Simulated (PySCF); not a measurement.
# C3H8SeSi: core binding energies at several levels of theory, part 2 of 3

PySCF 2.14.0. Atoms count from 0.

### Step 6. X-ray photoelectron lines: PBE, X2C

The job: settings as JSON, then the geometry in Å.

```
{"job": {"kind": "xps", "xc": "PBE"}, "charge": 0, "multiplicity": 1}
Si     2.267178    -0.377228    -0.333949
Se     0.349534    -1.170899    -1.273394
C     -0.790894     0.232817    -0.583501
C     -2.157821    -0.136921    -0.094535
C     -1.112498     0.311772     0.880064
H      3.356652    -1.308115    -0.751030
H      2.166249    -0.349295     1.156932
H      2.574242     1.005419    -0.811593
H     -0.690998     1.173100    -1.133368
H     -2.980738     0.540813    -0.337008
H     -2.430754    -1.195617    -0.094536
H     -1.199775     1.306574     1.325744
H     -0.672448    -0.443946     1.536801
```

Method: delta-SCF UKS PBE, pcX-2 on the ionised atom, pcseg-1 elsewhere, spin-free X2C.

Output:

```text
ground state, core basis on atom 0 (Si), 169 functions
  cycle   1  E = -2831.85964404  |g| = 3.70e-01
  cycle   2  E = -2831.80546555  |g| = 5.79e-01
  cycle   3  E = -2831.89925758  |g| = 7.85e-02
  cycle   4  E = -2831.90086796  |g| = 4.01e-02
  cycle   5  E = -2831.90129088  |g| = 9.86e-03
  cycle   6  E = -2831.90131706  |g| = 3.16e-03
  cycle   7  E = -2831.90131929  |g| = 5.32e-04
  cycle   8  E = -2831.90132014  |g| = 2.48e-04
  E(ground) = -2831.90420146 Eh
hole in Si 1s of atom 0
  cycle   1  E = -2763.06353844  |g| = 4.42e+00
  cycle   2  E = -2761.94521716  |g| = 2.70e+00
  cycle   3  E = -2762.42487078  |g| = 1.50e+00
  cycle   4  E = -2763.96663771  |g| = 5.46e-01
  cycle   5  E = -2764.10386119  |g| = 3.31e-01
  cycle   6  E = -2764.15306277  |g| = 1.19e-01
  cycle   7  E = -2764.16057794  |g| = 3.52e-02
  cycle   8  E = -2764.16131387  |g| = 9.94e-03
  cycle   9  E = -2764.16136574  |g| = 2.42e-03
  cycle  10  E = -2764.16137016  |g| = 6.97e-04
  cycle  11  E = -2764.16136935  |g| = 1.17e-04
  E(ion) = -2764.16424179 Eh   <S^2> = 0.7516   hole on atom = 1.000   binding energy = 1843.298 eV
hole in Si 2p of atom 0
  cycle   1  E = -2827.64976899  |g| = 1.23e+00
  cycle   2  E = -2826.77268759  |g| = 1.60e+00
  cycle   3  E = -2827.78145882  |g| = 5.25e-01
  cycle   4  E = -2827.96625590  |g| = 2.04e-01
  cycle   5  E = -2827.98502340  |g| = 1.02e-01
  cycle   6  E = -2827.99063184  |g| = 2.70e-02
  cycle   7  E = -2827.99104198  |g| = 7.14e-03
  cycle   8  E = -2827.99106962  |g| = 3.27e-03
  cycle   9  E = -2827.99107664  |g| = 7.14e-04
  cycle  10  E = -2827.99107594  |g| = 1.58e-04
  E(ion) = -2827.99403563 Eh   <S^2> = 0.7526   hole on atom = 1.002   binding energy = 106.401 eV
  2p3/2 = 106.149 eV   2p1/2 = 106.774 eV
ground state, core basis on atom 2 (C), 158 functions
  cycle   1  E = -2831.83796860  |g| = 7.58e-02
  cycle   2  E = -2831.83756360  |g| = 4.81e-02
  cycle   3  E = -2831.83754358  |g| = 4.95e-02
  cycle   4  E = -2831.83816862  |g| = 6.69e-03
  cycle   5  E = -2831.83818143  |g| = 9.19e-04
  cycle   6  E = -2831.83818102  |g| = 2.62e-04
  E(ground) = -2831.84103513 Eh
hole in C 1s of atom 2
  cycle   1  E = -2820.58773639  |g| = 1.54e+00
  cycle   2  E = -2818.78566584  |g| = 2.46e+00
  cycle   3  E = -2821.07654989  |g| = 4.34e-01
  cycle   4  E = -2821.14542554  |g| = 2.12e-01
  cycle   5  E = -2821.17056590  |g| = 4.00e-02
  cycle   6  E = -2821.17153298  |g| = 9.19e-03
  cycle   7  E = -2821.17157406  |g| = 4.35e-03
  cycle   8  E = -2821.17158796  |g| = 1.01e-03
  cycle   9  E = -2821.17158865  |g| = 3.44e-04
  E(ion) = -2821.17436908 Eh   <S^2> = 0.7643   hole on atom = 1.000   binding energy = 290.255 eV
ground state, core basis on atom 3 (C), 158 functions
  cycle   1  E = -2831.83704127  |g| = 7.40e-02
  cycle   2  E = -2831.83685148  |g| = 3.46e-02
  cycle   3  E = -2831.83670087  |g| = 4.19e-02
  cycle   4  E = -2831.83712897  |g| = 4.62e-03
  cycle   5  E = -2831.83713488  |g| = 8.89e-04
  cycle   6  E = -2831.83713693  |g| = 1.30e-04
  E(ground) = -2831.83964006 Eh
hole in C 1s of atom 3
  cycle   1  E = -2820.61397119  |g| = 1.53e+00
  cycle   2  E = -2818.68228189  |g| = 2.47e+00
  cycle   3  E = -2821.07537054  |g| = 4.14e-01
  cycle   4  E = -2821.11686588  |g| = 3.19e-01
  cycle   5  E = -2821.17250258  |g| = 1.23e-01
  cycle   6  E = -2821.17983544  |g| = 2.54e-02
  cycle   7  E = -2821.18021719  |g| = 5.30e-03
  cycle   8  E = -2821.18023148  |g| = 2.80e-03
  cycle   9  E = -2821.18023664  |g| = 5.86e-04
  cycle  10  E = -2821.18023583  |g| = 1.91e-04
  E(ion) = -2821.18274525 Eh   <S^2> = 0.7612   hole on atom = 1.000   binding energy = 289.989 eV
```

It took 19 s on 1 thread of Arm Neoverse V1, shared host; peak memory 0.52 GiB.

The holes in one table. −ε is the ground-state orbital energy:

| hole | stands for | environment | ΔSCF (eV; 2p as the shell's mean) | −ε (eV) | ⟨S²⟩ |
| --- | --- | --- | --- | --- | --- |
| Si1s on Si0 | Si0 | silicon bonded to Se, 3 H | 1843.30 | 1783.9 | 0.752 |
| Si2p on Si0 | Si0 | silicon bonded to Se, 3 H | 106.36 | 94.4 | 0.753 |
| C1s on C2 | C2 | three-membered-ring carbon | 290.25 | 270.3 | 0.764 |
| C1s on C3 | C3, C4 | three-membered-ring carbon | 289.99 | 269.5 | 0.761 |

Each hole run stands for the others of its class of like atoms.

With the spin-orbit splitting: Si0 2p3/2 106.15, 2p1/2 106.77 eV. The table gives each 2p level as the mean over the whole 2p shell (two parts 2p3/2, one part 2p1/2), which differs a little from the single hole in the log.

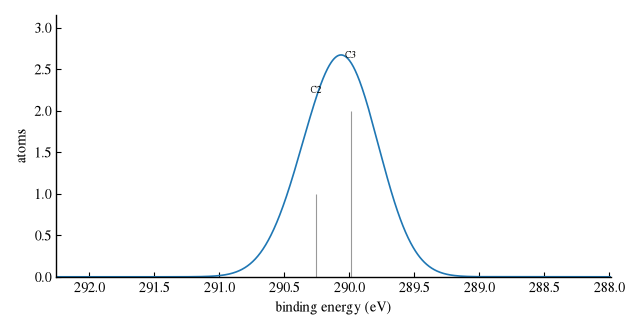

The C1s photoelectron lines, weighted by the number of atoms. Lines are broadened to a width of 0.60 eV (Gaussian).

### Step 7. Core-electron binding energies: HF, X2C

Same as in step 6 but for these lines:

```diff
@@ -1,2 +1,2 @@
-{"job": {"kind": "xps", "xc": "PBE"}, "charge": 0, "multiplicity": 1}
+{"job": {"kind": "xps", "xc": "HF"}, "charge": 0, "multiplicity": 1}
 Si     2.267178    -0.377228    -0.333949
```

Level: delta-SCF UKS HF, pcX-2 on the ionised atom, pcseg-1 elsewhere, spin-free X2C.

Output:

```text
ground state, core basis on atom 0 (Si), 169 functions
  cycle   1  E = -2829.30437445  |g| = 4.24e-01
  cycle   2  E = -2829.36621867  |g| = 2.00e-01
  cycle   3  E = -2829.37710585  |g| = 5.97e-02
  cycle   4  E = -2829.37856314  |g| = 1.29e-02
  cycle   5  E = -2829.37862241  |g| = 3.01e-03
  cycle   6  E = -2829.37862911  |g| = 1.02e-03
  cycle   7  E = -2829.37862992  |g| = 3.27e-04
  E(ground) = -2829.37862992 Eh
hole in Si 1s of atom 0
  cycle   1  E = -2760.41531217  |g| = 4.32e+00
  cycle   2  E = -2761.34307678  |g| = 1.04e+00
  cycle   3  E = -2761.47029091  |g| = 1.23e-01
  cycle   4  E = -2761.47683237  |g| = 3.70e-02
  cycle   5  E = -2761.47767384  |g| = 7.66e-03
  cycle   6  E = -2761.47776504  |g| = 4.04e-03
  cycle   7  E = -2761.47779609  |g| = 2.12e-03
  cycle   8  E = -2761.47780965  |g| = 1.09e-03
  cycle   9  E = -2761.47781336  |g| = 6.30e-04
  cycle  10  E = -2761.47781494  |g| = 2.42e-04
  E(ion) = -2761.47781494 Eh   <S^2> = 0.7561   hole on atom = 1.000   binding energy = 1847.675 eV
hole in Si 2p of atom 0
  cycle   1  E = -2825.12866583  |g| = 1.20e+00
  cycle   2  E = -2825.40885041  |g| = 4.37e-01
  cycle   3  E = -2825.45699529  |g| = 4.98e-02
  cycle   4  E = -2825.45862917  |g| = 2.07e-02
  cycle   5  E = -2825.45903467  |g| = 8.21e-03
  cycle   6  E = -2825.45919091  |g| = 5.04e-03
  cycle   7  E = -2825.45926713  |g| = 2.63e-03
  cycle   8  E = -2825.45929445  |g| = 1.30e-03
  cycle   9  E = -2825.45930110  |g| = 5.76e-04
  cycle  10  E = -2825.45930230  |g| = 1.77e-04
  E(ion) = -2825.45930230 Eh   <S^2> = 0.7705   hole on atom = 1.002   binding energy = 106.650 eV
  2p3/2 = 106.439 eV   2p1/2 = 107.033 eV
ground state, core basis on atom 2 (C), 158 functions
  cycle   1  E = -2829.31771596  |g| = 3.41e-02
  cycle   2  E = -2829.31790886  |g| = 8.03e-03
  cycle   3  E = -2829.31792529  |g| = 4.44e-03
  cycle   4  E = -2829.31793079  |g| = 5.88e-04
  cycle   5  E = -2829.31793107  |g| = 1.65e-04
  E(ground) = -2829.31793107 Eh
hole in C 1s of atom 2
  cycle   1  E = -2818.04266815  |g| = 1.51e+00
  cycle   2  E = -2818.28114202  |g| = 9.91e-01
  cycle   3  E = -2818.62070953  |g| = 1.42e-01
  cycle   4  E = -2818.63056839  |g| = 2.90e-02
  cycle   5  E = -2818.63156014  |g| = 1.66e-02
  cycle   6  E = -2818.63223495  |g| = 9.72e-03
  cycle   7  E = -2818.63256409  |g| = 4.16e-03
  cycle   8  E = -2818.63261835  |g| = 1.59e-03
  cycle   9  E = -2818.63262596  |g| = 6.78e-04
  cycle  10  E = -2818.63262753  |g| = 3.29e-04
  E(ion) = -2818.63262753 Eh   <S^2> = 0.8136   hole on atom = 1.000   binding energy = 290.762 eV
ground state, core basis on atom 3 (C), 158 functions
  cycle   1  E = -2829.31405420  |g| = 2.83e-02
  cycle   2  E = -2829.31415572  |g| = 6.81e-03
  cycle   3  E = -2829.31416644  |g| = 3.47e-03
  cycle   4  E = -2829.31416967  |g| = 4.57e-04
  E(ground) = -2829.31416967 Eh
hole in C 1s of atom 3
  cycle   1  E = -2818.06759015  |g| = 1.50e+00
  cycle   2  E = -2818.40137452  |g| = 8.26e-01
  cycle   3  E = -2818.62807993  |g| = 1.14e-01
  cycle   4  E = -2818.63404096  |g| = 2.35e-02
  cycle   5  E = -2818.63472585  |g| = 1.46e-02
  cycle   6  E = -2818.63515722  |g| = 7.84e-03
  cycle   7  E = -2818.63532131  |g| = 2.96e-03
  cycle   8  E = -2818.63534150  |g| = 1.01e-03
  cycle   9  E = -2818.63534359  |g| = 4.02e-04
  E(ion) = -2818.63534359 Eh   <S^2> = 0.7910   hole on atom = 1.000   binding energy = 290.586 eV
```

Run time: 29 s. Hardware: 1 thread of Arm Neoverse V1, shared host; peak memory 0.6 GiB.

The holes in one table. −ε is the ground-state orbital energy:

| hole | stands for | environment | ΔSCF (eV; 2p as the shell's mean) | −ε (eV) | ⟨S²⟩ |
| --- | --- | --- | --- | --- | --- |
| Si1s on Si0 | Si0 | silicon bonded to Se, 3 H | 1847.68 | 1876.6 | 0.756 |
| Si2p on Si0 | Si0 | silicon bonded to Se, 3 H | 106.64 | 115.6 | 0.771 |
| C1s on C2 | C2 | three-membered-ring carbon | 290.76 | 306.8 | 0.814 |
| C1s on C3 | C3, C4 | three-membered-ring carbon | 290.59 | 306.0 | 0.791 |

Each hole run stands for the others of its class of like atoms.

With the spin-orbit splitting: Si0 2p3/2 106.44, 2p1/2 107.03 eV. The table gives each 2p level as the mean over the whole 2p shell (two parts 2p3/2, one part 2p1/2), which differs a little from the single hole in the log.

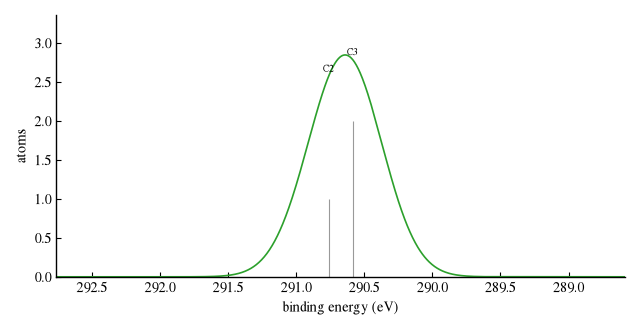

The C1s photoelectron lines, weighted by the number of atoms. Lines are broadened to a width of 0.60 eV (Gaussian).

### Step 8. Core holes by ΔSCF: SCAN, X2C

Same as in step 7 but for these lines:

```diff
@@ -1,2 +1,2 @@
-{"job": {"kind": "xps", "xc": "HF"}, "charge": 0, "multiplicity": 1}
+{"job": {"kind": "xps", "basis": "pcX-1"}, "charge": 0, "multiplicity": 1}
 Si     2.267178    -0.377228    -0.333949
```

Level: delta-SCF UKS SCAN, pcX-1 on the ionised atom, pcseg-1 elsewhere, spin-free X2C.

Output:

```text
ground state, core basis on atom 0 (Si), 149 functions
  cycle   1  E = -2832.59003787  |g| = 3.69e-01
  cycle   2  E = -2832.55573577  |g| = 5.05e-01
  cycle   3  E = -2832.63026573  |g| = 6.64e-02
  cycle   4  E = -2832.63136295  |g| = 3.57e-02
  cycle   5  E = -2832.63171298  |g| = 8.63e-03
  cycle   6  E = -2832.63173054  |g| = 2.83e-03
  cycle   7  E = -2832.63173559  |g| = 6.81e-04
  cycle   8  E = -2832.63173449  |g| = 3.18e-04
  E(ground) = -2832.63596927 Eh
hole in Si 1s of atom 0
  cycle   1  E = -2763.68995315  |g| = 4.35e+00
  cycle   2  E = -2763.40763447  |g| = 2.25e+00
  cycle   3  E = -2763.97016316  |g| = 1.01e+00
  cycle   4  E = -2764.64688419  |g| = 4.02e-01
  cycle   5  E = -2764.74788585  |g| = 1.30e-01
  cycle   6  E = -2764.75517934  |g| = 5.98e-02
  cycle   7  E = -2764.75698278  |g| = 1.79e-02
  cycle   8  E = -2764.75717051  |g| = 5.24e-03
  cycle   9  E = -2764.75718461  |g| = 1.57e-03
  cycle  10  E = -2764.75718672  |g| = 5.42e-04
  cycle  11  E = -2764.75718531  |g| = 1.96e-04
  E(ion) = -2764.77006882 Eh   <S^2> = 0.7527   hole on atom = 1.000   binding energy = 1846.725 eV
hole in Si 2p of atom 0
  cycle   1  E = -2828.34612025  |g| = 1.23e+00
  cycle   2  E = -2827.93451359  |g| = 1.26e+00
  cycle   3  E = -2828.53868985  |g| = 4.26e-01
  cycle   4  E = -2828.66786469  |g| = 1.29e-01
  cycle   5  E = -2828.67616945  |g| = 5.64e-02
  cycle   6  E = -2828.67789581  |g| = 1.67e-02
  cycle   7  E = -2828.67804761  |g| = 4.84e-03
  cycle   8  E = -2828.67806147  |g| = 1.96e-03
  cycle   9  E = -2828.67806198  |g| = 5.37e-04
  cycle  10  E = -2828.67806241  |g| = 2.63e-04
  E(ion) = -2828.69432056 Eh   <S^2> = 0.7534   hole on atom = 1.002   binding energy = 107.258 eV
  2p3/2 = 107.012 eV   2p1/2 = 107.634 eV
ground state, core basis on atom 2 (C), 137 functions
  cycle   1  E = -2832.53477458  |g| = 4.77e-02
  cycle   2  E = -2832.53408874  |g| = 6.58e-02
  cycle   3  E = -2832.53538178  |g| = 1.22e-02
  cycle   4  E = -2832.53542059  |g| = 3.69e-03
  cycle   5  E = -2832.53542148  |g| = 1.34e-03
  cycle   6  E = -2832.53542439  |g| = 2.62e-04
  E(ground) = -2832.58136886 Eh
hole in C 1s of atom 2
  cycle   1  E = -2821.25196451  |g| = 1.52e+00
  cycle   2  E = -2819.98409587  |g| = 2.15e+00
  cycle   3  E = -2821.74655054  |g| = 4.43e-01
  cycle   4  E = -2821.82592862  |g| = 1.60e-01
  cycle   5  E = -2821.83995380  |g| = 3.26e-02
  cycle   6  E = -2821.84069663  |g| = 6.72e-03
  cycle   7  E = -2821.84072853  |g| = 3.69e-03
  cycle   8  E = -2821.84073781  |g| = 1.67e-03
  cycle   9  E = -2821.84074054  |g| = 8.38e-04
  cycle  10  E = -2821.84074306  |g| = 2.53e-04
  E(ion) = -2821.88585561 Eh   <S^2> = 0.7741   hole on atom = 1.000   binding energy = 291.040 eV
ground state, core basis on atom 3 (C), 137 functions
  cycle   1  E = -2832.53532867  |g| = 4.35e-02
  cycle   2  E = -2832.53468901  |g| = 6.47e-02
  cycle   3  E = -2832.53573234  |g| = 6.41e-03
  cycle   4  E = -2832.53573884  |g| = 4.58e-03
  cycle   5  E = -2832.53574408  |g| = 7.61e-04
  cycle   6  E = -2832.53574596  |g| = 1.01e-04
  E(ground) = -2832.58159027 Eh
hole in C 1s of atom 3
  cycle   1  E = -2821.27893821  |g| = 1.51e+00
  cycle   2  E = -2820.35302981  |g| = 1.95e+00
  cycle   3  E = -2821.77783349  |g| = 3.85e-01
  cycle   4  E = -2821.82889678  |g| = 1.88e-01
  cycle   5  E = -2821.84654394  |g| = 8.17e-02
  cycle   6  E = -2821.84983311  |g| = 1.66e-02
  cycle   7  E = -2821.85001071  |g| = 3.92e-03
  cycle   8  E = -2821.85002783  |g| = 1.47e-03
  cycle   9  E = -2821.85003211  |g| = 7.39e-04
  cycle  10  E = -2821.85003322  |g| = 3.61e-04
  E(ion) = -2821.89495856 Eh   <S^2> = 0.7701   hole on atom = 1.000   binding energy = 290.798 eV
```

Wall time 24 s (1 thread of Arm Neoverse V1, shared host); peak memory 0.51 GiB.

Binding energies by hole, beside the orbital energy of the ground state; the difference holds orbital relaxation and, for a density functional, its self-interaction error:

| hole | stands for | environment | ΔSCF (eV; 2p as the shell's mean) | −ε (eV) | ⟨S²⟩ |
| --- | --- | --- | --- | --- | --- |
| Si1s on Si0 | Si0 | silicon bonded to Se, 3 H | 1846.73 | 1793.8 | 0.753 |
| Si2p on Si0 | Si0 | silicon bonded to Se, 3 H | 107.22 | 96.7 | 0.753 |
| C1s on C2 | C2 | three-membered-ring carbon | 291.04 | 274.7 | 0.774 |
| C1s on C3 | C3, C4 | three-membered-ring carbon | 290.80 | 273.9 | 0.770 |

Each hole run stands for the others of its class of like atoms.

With the spin-orbit splitting: Si0 2p3/2 107.01, 2p1/2 107.63 eV. The table gives each 2p level as the mean over the whole 2p shell (two parts 2p3/2, one part 2p1/2), which differs a little from the single hole in the log.

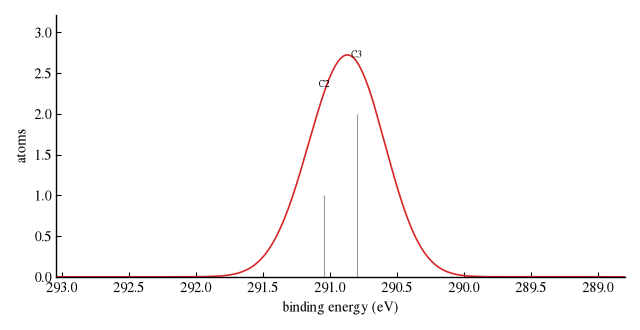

The C1s photoelectron lines, weighted by the number of atoms. Lines are broadened to a width of 0.60 eV (Gaussian).

### Step 9. X-ray photoelectron lines: SCAN, X2C

Same as in step 8 but for these lines:

```diff
@@ -1,2 +1,2 @@
-{"job": {"kind": "xps", "basis": "pcX-1"}, "charge": 0, "multiplicity": 1}
+{"job": {"kind": "xps", "basis": "def2-TZVP"}, "charge": 0, "multiplicity": 1}
 Si     2.267178    -0.377228    -0.333949
```

Level: delta-SCF UKS SCAN, def2-TZVP on the ionised atom, pcseg-1 elsewhere, spin-free X2C.

Output:

```text
ground state, core basis on atom 0 (Si), 146 functions
  cycle   1  E = -2832.53780712  |g| = 3.67e-01
  cycle   2  E = -2832.50425175  |g| = 5.01e-01
  cycle   3  E = -2832.57702498  |g| = 6.90e-02
  cycle   4  E = -2832.57828995  |g| = 3.47e-02
  cycle   5  E = -2832.57862350  |g| = 8.41e-03
  cycle   6  E = -2832.57863858  |g| = 2.98e-03
  cycle   7  E = -2832.57864098  |g| = 7.28e-04
  cycle   8  E = -2832.57864225  |g| = 3.38e-04
  E(ground) = -2832.58371510 Eh
hole in Si 1s of atom 0
  cycle   1  E = -2763.61786168  |g| = 2.95e+00
  cycle   2  E = -2763.06380265  |g| = 1.97e+00
  cycle   3  E = -2763.82200206  |g| = 9.46e-01
  cycle   4  E = -2764.51521060  |g| = 2.76e-01
  cycle   5  E = -2764.55568178  |g| = 1.24e-01
  cycle   6  E = -2764.56358504  |g| = 4.16e-02
  cycle   7  E = -2764.56444894  |g| = 1.36e-02
  cycle   8  E = -2764.56455783  |g| = 5.10e-03
  cycle   9  E = -2764.56457203  |g| = 1.14e-03
  cycle  10  E = -2764.56457360  |g| = 5.63e-04
  cycle  11  E = -2764.56457256  |g| = 2.75e-04
  E(ion) = -2764.57785839 Eh   <S^2> = 0.7527   hole on atom = 1.000   binding energy = 1850.534 eV
hole in Si 2p of atom 0
  cycle   1  E = -2828.29243156  |g| = 1.18e+00
  cycle   2  E = -2827.74458326  |g| = 1.28e+00
  cycle   3  E = -2828.44341582  |g| = 4.77e-01
  cycle   4  E = -2828.60890169  |g| = 1.35e-01
  cycle   5  E = -2828.61748801  |g| = 6.39e-02
  cycle   6  E = -2828.61969941  |g| = 1.93e-02
  cycle   7  E = -2828.61990874  |g| = 4.80e-03
  cycle   8  E = -2828.61992132  |g| = 2.06e-03
  cycle   9  E = -2828.61992420  |g| = 5.58e-04
  cycle  10  E = -2828.61992760  |g| = 2.54e-04
  E(ion) = -2828.63786887 Eh   <S^2> = 0.7532   hole on atom = 1.003   binding energy = 107.372 eV
  2p3/2 = 107.135 eV   2p1/2 = 107.747 eV
ground state, core basis on atom 2 (C), 144 functions
  cycle   1  E = -2832.55696258  |g| = 2.17e-02
  cycle   2  E = -2832.55701013  |g| = 1.71e-02
  cycle   3  E = -2832.55710302  |g| = 3.50e-03
  cycle   4  E = -2832.55710711  |g| = 1.24e-03
  cycle   5  E = -2832.55710751  |g| = 4.82e-04
  E(ground) = -2832.60364579 Eh
hole in C 1s of atom 2
  cycle   1  E = -2821.27222078  |g| = 1.49e+00
  cycle   2  E = -2820.01575960  |g| = 2.02e+00
  cycle   3  E = -2821.71939934  |g| = 5.04e-01
  cycle   4  E = -2821.83354297  |g| = 1.48e-01
  cycle   5  E = -2821.84623865  |g| = 3.68e-02
  cycle   6  E = -2821.84717205  |g| = 7.58e-03
  cycle   7  E = -2821.84721190  |g| = 4.13e-03
  cycle   8  E = -2821.84722855  |g| = 1.87e-03
  cycle   9  E = -2821.84722992  |g| = 8.25e-04
  cycle  10  E = -2821.84723093  |g| = 3.00e-04
  E(ion) = -2821.89250975 Eh   <S^2> = 0.7734   hole on atom = 1.000   binding energy = 291.465 eV
ground state, core basis on atom 3 (C), 144 functions
  cycle   1  E = -2832.55531780  |g| = 1.85e-02
  cycle   2  E = -2832.55520814  |g| = 2.73e-02
  cycle   3  E = -2832.55540534  |g| = 3.47e-03
  cycle   4  E = -2832.55540792  |g| = 1.98e-03
  cycle   5  E = -2832.55540724  |g| = 4.77e-04
  E(ground) = -2832.60188122 Eh
hole in C 1s of atom 3
  cycle   1  E = -2821.29812685  |g| = 1.48e+00
  cycle   2  E = -2820.36813920  |g| = 1.84e+00
  cycle   3  E = -2821.76001240  |g| = 4.30e-01
  cycle   4  E = -2821.83544814  |g| = 1.82e-01
  cycle   5  E = -2821.85205559  |g| = 8.26e-02
  cycle   6  E = -2821.85544757  |g| = 1.88e-02
  cycle   7  E = -2821.85567149  |g| = 4.12e-03
  cycle   8  E = -2821.85569227  |g| = 1.71e-03
  cycle   9  E = -2821.85569721  |g| = 7.51e-04
  cycle  10  E = -2821.85569912  |g| = 3.96e-04
  E(ion) = -2821.90077447 Eh   <S^2> = 0.7694   hole on atom = 1.000   binding energy = 291.192 eV
```

Run time: 27 s. Hardware: 1 thread of Arm Neoverse V1, shared host; peak memory 0.51 GiB.

Binding energies by hole, beside the orbital energy of the ground state; the difference holds orbital relaxation and, for a density functional, its self-interaction error:

| hole | stands for | environment | ΔSCF (eV; 2p as the shell's mean) | −ε (eV) | ⟨S²⟩ |
| --- | --- | --- | --- | --- | --- |
| Si1s on Si0 | Si0 | silicon bonded to Se, 3 H | 1850.53 | 1794.7 | 0.753 |
| Si2p on Si0 | Si0 | silicon bonded to Se, 3 H | 107.34 | 96.7 | 0.753 |
| C1s on C2 | C2 | three-membered-ring carbon | 291.46 | 274.7 | 0.773 |
| C1s on C3 | C3, C4 | three-membered-ring carbon | 291.19 | 274.0 | 0.769 |

Each hole run stands for the others of its class of like atoms.

With the spin-orbit splitting: Si0 2p3/2 107.14, 2p1/2 107.75 eV. The table gives each 2p level as the mean over the whole 2p shell (two parts 2p3/2, one part 2p1/2), which differs a little from the single hole in the log.

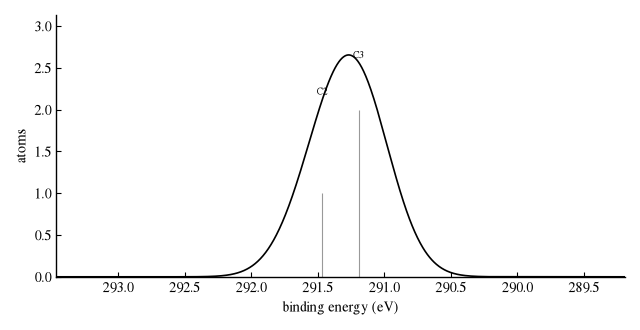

The C1s photoelectron lines, weighted by the number of atoms. Lines are broadened to a width of 0.60 eV (Gaussian).

(Part 2 of 3 ends here.)
